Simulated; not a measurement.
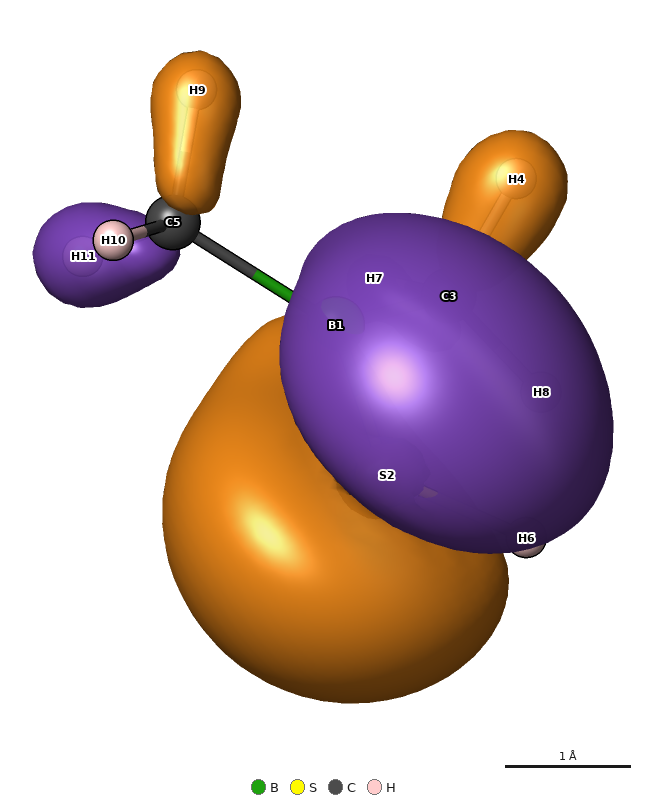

The picture shows: C2H7BS. The HOMO at ±0.08 Å⁻³ᐟ² (orange and purple are the two phases), seen at an oblique angle.

The reactant side of a reaction path; geometry: PBE0-D4/def2-TZVP.

Method: RKS PBE0-D4/def2-TZVPP.

```
atom    x (Å)    y (Å)    z (Å)
   B   0.0493  -0.3381  -0.0544
   S   0.6956  -2.0124  -0.1233
   C   0.8848   0.8586   0.5157
   H   0.4936   1.1065   1.5108
   C  -1.4139  -0.1324  -0.5806
   H   1.9273  -1.7846   0.3638
   H   0.7492   1.7611  -0.0885
   H   1.9537   0.6681   0.6241
   H  -2.0064   0.4391   0.1420
   H  -1.9534  -1.0498  -0.8221
   H  -1.3799   0.4837  -1.4877
```

What is the character of this orbital?

Its weight (Hirshfeld) is mainly on S2 (about 80 %) and B1 (about 10 %); largely a lone pair of S2. Its energy is −7.83 eV.

The PBE0-D4/def2-TZVPP run behind this (11 atoms in its input) needed 2.1 s on 4 threads of Arm Neoverse V1. Command: `dft run in.yaml --threads 4 --pin off --events-out ev --progress --plain --max-ram 9574MiB`. The host was shared with other jobs. The program was a development build.
